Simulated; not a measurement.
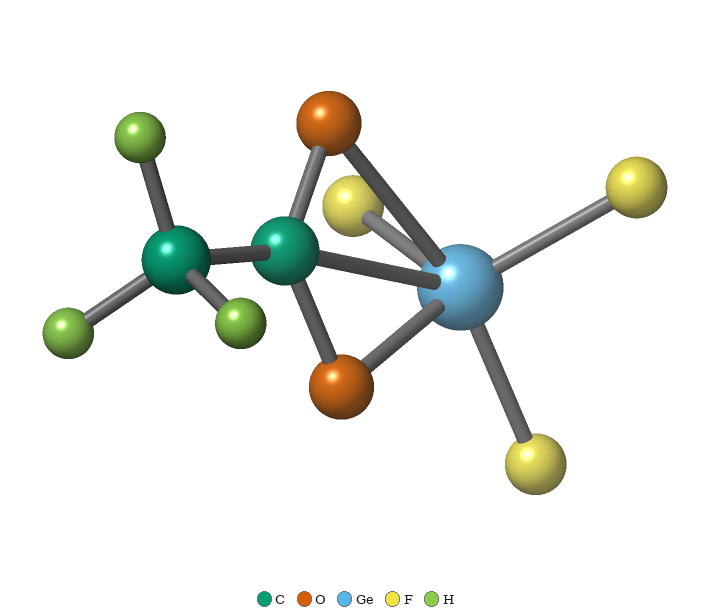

Starting geometry of the run.

Input file:

```yaml
crystal:
  periodic: [false, false, false]
  atoms:
    - {symbol: C, position_ang: [1.150537, -1.465884, 0.752417]}
    - {symbol: C, position_ang: [0.413688, -0.319812, 0.177359]}
    - {symbol: O, position_ang: [0.922300, 0.724601, -0.242487]}
    - {symbol: O, position_ang: [-0.888968, -0.382726, 0.090195]}
    - {symbol: Ge, position_ang: [-1.109863, 1.292473, -0.673873]}
    - {symbol: F, position_ang: [-0.889307, 2.652807, 0.327011]}
    - {symbol: F, position_ang: [-0.656708, 1.484902, -2.304382]}
    - {symbol: F, position_ang: [-2.816538, 1.229455, -0.797069]}
    - {symbol: H, position_ang: [0.794120, -1.643960, 1.768820]}
    - {symbol: H, position_ang: [2.218521, -1.267399, 0.752971]}
    - {symbol: H, position_ang: [0.927620, -2.361556, 0.169538]}
basis:
  gaussian: {orbitals: "6-31G*"}
hamiltonian: {xc: {name: r2SCAN}}
correlation: {method: rpa}
md: {timestep: 1 fs, n_steps: 20, ensemble: nvt_nose_hoover, temperature: 300, initial_velocities: maxwell_boltzmann, seed: 211}
```

Command:

```sh
dft run in.yaml --threads 2 --pin off --events-out ev --progress --plain --max-ram 32768MiB --backend cpu
```

Output:

```
Error: forces are implemented only for Hartree–Fock and Kohn–Sham states of molecules, for MP2, coupled cluster and FCI on these and for active spaces without a correction or with SC-NEVPT2: ask for no forces
```

The input was rejected before any iteration.

Cost: the calculation behind this (11 atoms in its input) lasted 0.05 s of wall time on 2 threads of AMD EPYC 7R13. The host was shared with other jobs. The program was a development build.
